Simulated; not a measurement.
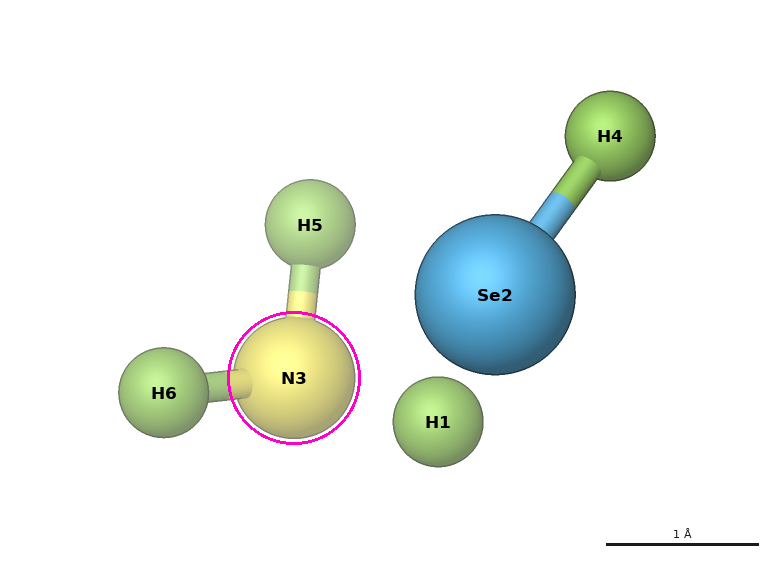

The picture comes from a calculation with the program.

Orthographic view. Distant atoms are faded towards the background colour. State: neutral, doublet. Geometry: start.

> Name the neighbours of the circled atom.

The circled atom is N3; it is bonded to H5, H6.

> Which two atoms are farthest apart in space?

H4 and H6, 3.67 Å.

> Which atom is nearest the viewer?

Se2, 1.7 Å in front of the mean position.

Run time: the PBE0-D4/def2-SVP run behind this (6 atoms in its input) needed 24 s of wall time on 2 threads of Intel Xeon 6975P-C. The host was shared with other jobs. The program was a development build.
